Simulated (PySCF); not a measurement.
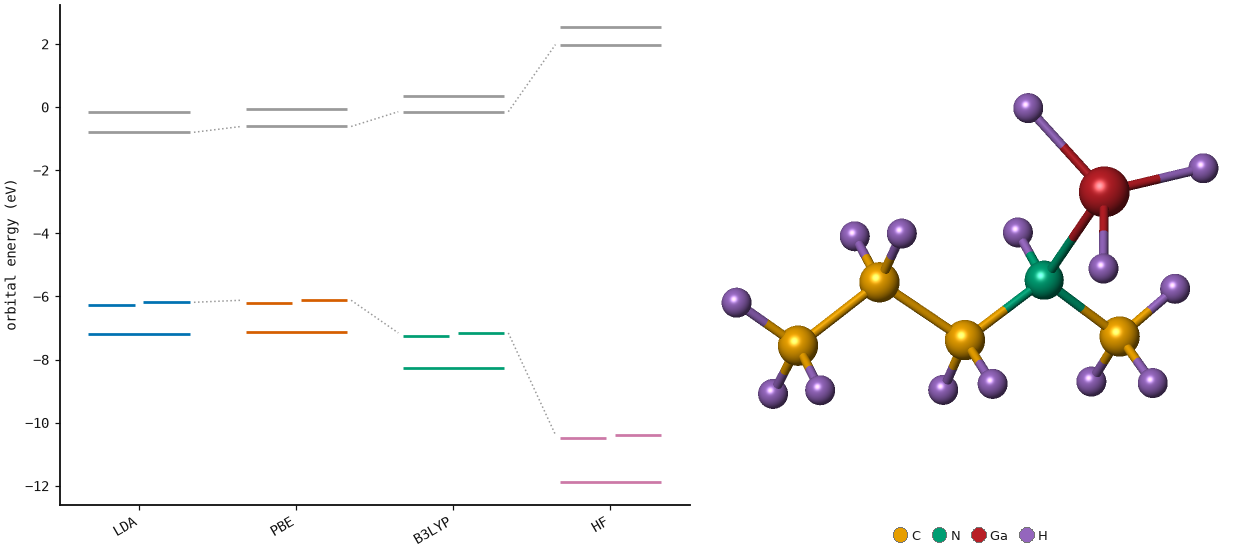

Frontier orbital energies of C₄H₁₄GaN, SMILES CCC[N@H+](C)[GaH3-], singlet at one geometry, def2-SVPD, PySCF, at a PBE0-D3(BJ)/def2-SVP geometry (no frequency check). Empty levels are grey, levels within 0.1 eV stand side by side; all columns show the same few orbitals around the gap. Dotted lines join the HOMOs and the LUMOs.

> How do the frontier levels move from column to column?

The separation grows from 5.39 eV (LDA) to 12.37 eV (HF).

```tsv
level	HOMO (eV)	LUMO (eV)	separation (eV)
LDA	−6.18	−0.80	5.39
PBE	−6.12	−0.61	5.51
B3LYP	−7.16	−0.15	7.01
HF	−10.38	1.98	12.37
```

Limits of at least one run: empty levels above zero depend strongly on the basis; one conformer of a flexible molecule.

Wall-clock times with 20 atoms in the input: TDDFT HF/def2-SVPD, 76 s; TDDFT LDA/def2-SVPD, 4.9 min; TDDFT B3LYP/def2-SVPD, 6.3 min; TDDFT PBE/def2-SVPD, 7.2 min. They ran on one thread (processor not recorded). Each time covers all that its run computed.
